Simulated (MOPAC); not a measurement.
# One shape, several levels: C6H4N3O3Re (fac-Re(CN)(CO)3(dadH))

Wanted: a comparison of 3 runs (PM6, PM6-D3H4, PM7) of C6H4N3O3Re (fac-Re(CN)(CO)3(dadH)). 

The calculation is run with MOPAC 23.2.5.

4 further runs of the same task are left out: 1 that didn't finish, 3 set aside as unsound or not needed.

## Step 1: The system as given

The species is C6H4N3O3Re (17 atoms), meant as a singlet with charge 0. As SMILES, `N#[C][Re]1(<-[C-]#[O+])(<-[C-]#[O+])(<-[C-]#[O+])<-[NH]=CC=[NH]->1`. The shape comes from GFN2-xTB, which is rough for such elements, and wasn't checked as a minimum. This is one conformer, not always the lowest.

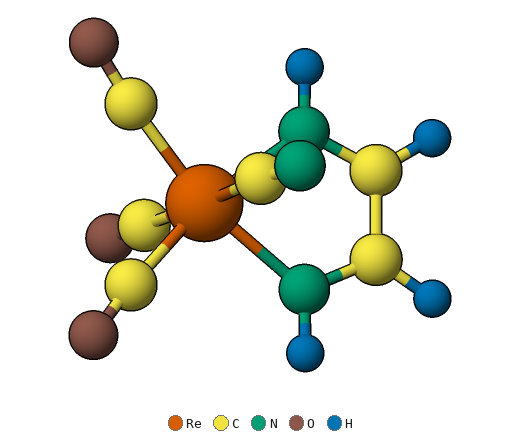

Viewed from a chosen angle; rhenium orange, carbon yellow, nitrogen teal, oxygen brown, hydrogen blue.

## Step 2: Energy and forces at PM6 (run 1)

File calc.mop:

```
PM6 1SCF BONDS GRADIENTS DISP AUX(PRECISION=6) THREADS=1
fac-Re(CN)(CO)3(dadH), PM6

Re    -0.537820 1    -0.539940 1    -0.172290 1
C     -0.537160 1    -0.542770 1     1.925790 1
N     -0.435340 1    -0.438950 1     3.061090 1
C     -0.628340 1    -0.624530 1    -2.136190 1
O     -0.670220 1    -0.659170 1    -3.274580 1
N      1.530970 1    -0.254940 1    -0.048410 1
C      1.968520 1     0.963450 1     0.098610 1
C      0.964650 1     1.966400 1     0.102230 1
N     -0.253440 1     1.527910 1    -0.042880 1
H      2.254770 1    -0.974440 1    -0.026960 1
H      3.017950 1     1.205300 1     0.218860 1
H      1.205840 1     3.015610 1     0.225940 1
H     -0.975180 1     2.249880 1    -0.016010 1
C     -2.495450 1    -0.451140 1    -0.041380 1
O     -3.622940 1    -0.316100 1     0.091480 1
C     -0.455440 1    -2.498520 1    -0.046900 1
O     -0.331380 1    -3.628060 1     0.081610 1
```

Started as:

```bash
$ mopac calc.mop
```

calc.out:

```text
MOPAC v23.2.5
PM6 CALCULATION RESULTS
[...]
           Empirical Formula: C6 H4 N3 O3 Re  =    17 atoms
      MOLECULAR POINT GROUP   :   Cs
[...]
     SCF FIELD WAS ACHIEVED
[...]
                              SUM =         21.36270 KCAL/MOL = FINAL HEAT OF FORMATION
          TOTAL ENERGY            =      -2388.33848 EV
          ELECTRONIC ENERGY       =     -11518.03129 EV
          CORE-CORE REPULSION     =       9129.69281 EV
          COSMO AREA              =        206.81 SQUARE ANGSTROMS
          COSMO VOLUME            =        218.33 CUBIC ANGSTROMS
          GRADIENT NORM           =        164.87112          =       39.98712 PER ATOM
          IONIZATION POTENTIAL    =          7.739203 EV
          HOMO LUMO ENERGIES (EV) =         -7.739 -1.727
          NO. OF FILLED LEVELS    =         34
          MOLECULAR WEIGHT        =        352.3229         POINT GROUP:  Cs
[...]
              NET ATOMIC CHARGES AND DIPOLE CONTRIBUTIONS
  ATOM NO.   TYPE          CHARGE      No. of ELECS.   s-Pop       p-Pop       d-Pop
    1         Re          -1.314152        8.3142     0.89107     1.75580     5.66729
    2          C           0.127642        3.8724     1.21354     2.65882
    3          N          -0.369319        5.3693     1.79838     3.57094
    4          C           0.657890        3.3421     1.30071     2.04140
    5          O          -0.337089        6.3371     1.80771     4.52938
    6          N           0.025927        4.9741     1.46257     3.51150
    7          C          -0.149395        4.1494     1.10001     3.04938
    8          C          -0.149496        4.1495     1.09994     3.04956
    9          N           0.025922        4.9741     1.46243     3.51165
   10          H           0.222196        0.7778     0.77780
   11          H           0.179846        0.8202     0.82015
   12          H           0.179927        0.8201     0.82007
[...]
 DIPOLE           X         Y         Z       TOTAL
 POINT-CHG.     2.764     2.761    -4.978     6.328
 HYBRID         0.087     0.090    -0.062     0.140
 SUM            2.851     2.851    -5.041     6.455
[...]
 * JOB ENDED NORMALLY *
[...]
```

Wall time 0.08 s (1 thread of Arm Neoverse N1, shared host).

## Step 3: Energy and forces at PM6-D3H4 (run 2)

File input.mop:

```
PM6-D3H4 1SCF BONDS GRADIENTS DISP THREADS=1 AUX(PRECISION=6)
C6H4N3O3Re charge 0

Re    -0.537820 1    -0.539940 1    -0.172290 1
C     -0.537160 1    -0.542770 1     1.925790 1
N     -0.435340 1    -0.438950 1     3.061090 1
C     -0.628340 1    -0.624530 1    -2.136190 1
O     -0.670220 1    -0.659170 1    -3.274580 1
N      1.530970 1    -0.254940 1    -0.048410 1
C      1.968520 1     0.963450 1     0.098610 1
C      0.964650 1     1.966400 1     0.102230 1
N     -0.253440 1     1.527910 1    -0.042880 1
H      2.254770 1    -0.974440 1    -0.026960 1
H      3.017950 1     1.205300 1     0.218860 1
H      1.205840 1     3.015610 1     0.225940 1
H     -0.975180 1     2.249880 1    -0.016010 1
C     -2.495450 1    -0.451140 1    -0.041380 1
O     -3.622940 1    -0.316100 1     0.091480 1
C     -0.455440 1    -2.498520 1    -0.046900 1
O     -0.331380 1    -3.628060 1     0.081610 1
```

Started as:

```bash
$ mopac input.mop
```

input.out:

```text
MOPAC v23.2.5
PM6-D3H4 CALCULATION RESULTS
[...]
           Empirical Formula: C6 H4 N3 O3 Re  =    17 atoms
      MOLECULAR POINT GROUP   :   Cs
[...]
     SCF FIELD WAS ACHIEVED
[...]
                              SUM =         18.39187 KCAL/MOL = FINAL HEAT OF FORMATION
          TOTAL ENERGY            =      -2388.33848 EV
          ELECTRONIC ENERGY       =     -11518.03129 EV
          CORE-CORE REPULSION     =       9129.69281 EV
          COSMO AREA              =        206.81 SQUARE ANGSTROMS
          COSMO VOLUME            =        218.33 CUBIC ANGSTROMS
          GRADIENT NORM           =        164.82675          =       39.97636 PER ATOM
          IONIZATION POTENTIAL    =          7.739203 EV
          HOMO LUMO ENERGIES (EV) =         -7.739 -1.727
          NO. OF FILLED LEVELS    =         34
          MOLECULAR WEIGHT        =        352.3229         POINT GROUP:  Cs
[...]
              NET ATOMIC CHARGES AND DIPOLE CONTRIBUTIONS
  ATOM NO.   TYPE          CHARGE      No. of ELECS.   s-Pop       p-Pop       d-Pop
    1         Re          -1.314152        8.3142     0.89107     1.75580     5.66729
    2          C           0.127642        3.8724     1.21354     2.65882
    3          N          -0.369319        5.3693     1.79838     3.57094
    4          C           0.657890        3.3421     1.30071     2.04140
    5          O          -0.337089        6.3371     1.80771     4.52938
    6          N           0.025927        4.9741     1.46257     3.51150
    7          C          -0.149395        4.1494     1.10001     3.04938
    8          C          -0.149496        4.1495     1.09994     3.04956
    9          N           0.025922        4.9741     1.46243     3.51165
   10          H           0.222196        0.7778     0.77780
   11          H           0.179846        0.8202     0.82015
   12          H           0.179927        0.8201     0.82007
[...]
 DIPOLE           X         Y         Z       TOTAL
 POINT-CHG.     2.764     2.761    -4.978     6.328
 HYBRID         0.087     0.090    -0.062     0.140
 SUM            2.851     2.851    -5.041     6.455
[...]
 * JOB ENDED NORMALLY *
[...]
```

Wall time 0.08 s (1 thread of Arm Neoverse N1, shared host).

## Step 4: Energy and forces at PM7 (run 3)

File job.mop:

```
PM7 1SCF DISP GRADIENTS BONDS AUX(PRECISION=9) THREADS=1
fac-Re(CN)(CO)3(dadH), PM7

Re -0.537820 1 -0.539940 1 -0.172290 1
C -0.537160 1 -0.542770 1 1.925790 1
N -0.435340 1 -0.438950 1 3.061090 1
C -0.628340 1 -0.624530 1 -2.136190 1
O -0.670220 1 -0.659170 1 -3.274580 1
N 1.530970 1 -0.254940 1 -0.048410 1
C 1.968520 1 0.963450 1 0.098610 1
C 0.964650 1 1.966400 1 0.102230 1
N -0.253440 1 1.527910 1 -0.042880 1
H 2.254770 1 -0.974440 1 -0.026960 1
H 3.017950 1 1.205300 1 0.218860 1
H 1.205840 1 3.015610 1 0.225940 1
H -0.975180 1 2.249880 1 -0.016010 1
C -2.495450 1 -0.451140 1 -0.041380 1
O -3.622940 1 -0.316100 1 0.091480 1
C -0.455440 1 -2.498520 1 -0.046900 1
O -0.331380 1 -3.628060 1 0.081610 1
```

Started as:

```bash
$ mopac job.mop
```

job.out:

```text
MOPAC v23.2.5
PM7 CALCULATION RESULTS
[...]
           Empirical Formula: C6 H4 N3 O3 Re  =    17 atoms
      MOLECULAR POINT GROUP   :   Cs
[...]
     SCF FIELD WAS ACHIEVED
[...]
                              SUM =         57.00220 KCAL/MOL = FINAL HEAT OF FORMATION
          TOTAL ENERGY            =      -2454.94250 EV
          ELECTRONIC ENERGY       =     -11758.35139 EV
          CORE-CORE REPULSION     =       9303.40889 EV
          COSMO AREA              =        206.81 SQUARE ANGSTROMS
          COSMO VOLUME            =        218.33 CUBIC ANGSTROMS
          GRADIENT NORM           =        181.01700          =       43.90307 PER ATOM
          IONIZATION POTENTIAL    =          8.211924 EV
          HOMO LUMO ENERGIES (EV) =         -8.212 -2.378
          NO. OF FILLED LEVELS    =         34
          MOLECULAR WEIGHT        =        352.3229         POINT GROUP:  Cs
[...]
              NET ATOMIC CHARGES AND DIPOLE CONTRIBUTIONS
  ATOM NO.   TYPE          CHARGE      No. of ELECS.   s-Pop       p-Pop       d-Pop
    1         Re           1.655743        5.3443     0.33952     0.06860     4.93613
    2          C          -0.286316        4.2863     1.37554     2.91078
    3          N          -0.428907        5.4289     1.82231     3.60659
    4          C           0.085774        3.9142     1.53461     2.37962
    5          O          -0.362687        6.3627     1.84261     4.52008
    6          N          -0.450076        5.4501     1.63745     3.81262
    7          C          -0.086193        4.0862     1.07160     3.01459
    8          C          -0.086467        4.0865     1.07151     3.01495
    9          N          -0.449861        5.4499     1.63729     3.81257
   10          H           0.273068        0.7269     0.72693
   11          H           0.158679        0.8413     0.84132
   12          H           0.158765        0.8412     0.84124
[...]
 DIPOLE           X         Y         Z       TOTAL
 POINT-CHG.     4.143     4.113    -5.459     7.993
 HYBRID        -0.747    -0.732    -0.222     1.069
 SUM            3.396     3.382    -5.681     7.433
[...]
 * JOB ENDED NORMALLY *
[...]
```

Wall time 0.06 s (1 thread of Arm Neoverse N1, shared host).

## Step 5: Overview of the runs

```csv
run,level,heat of formation (kcal/mol),dipole moment (D),HOMO energy (eV),LUMO energy (eV),wall time
1,PM6,21.36,6.45,-7.74,-1.73,0.08 s
2,PM6-D3H4,18.39,6.45,-7.74,-1.73,0.08 s
3,PM7,57.00,7.43,-8.21,-2.38,0.06 s
```

## Step 6: Results

| quantity | value |
| --- | --- |
| run 3: total energy | -90.21747 Eh |
| run 3: dipole moment | 7.43 D |
| run 3: HOMO energy | -8.21 eV |
| run 3: LUMO energy | -2.38 eV |
| run 3: HOMO–LUMO gap | 5.83 eV |
| run 3: dispersion energy | -15.26 kJ/mol |
| run 3: heat of formation at this unrelaxed shape | 57.0 kcal/mol |
| run 3: largest force on an atom | 2.976 eV/Å |

What this shows: The dipole moment (its size) runs from 6.45 D (PM6) to 7.43 D (PM7). The HOMO–LUMO gap runs from 5.83 eV (PM7) to 6.01 eV (PM6). Force-field and semi-empirical energies have zeros of their own, so their totals don't compare. All runs together took 0.22 s, the longest 0.08 s.
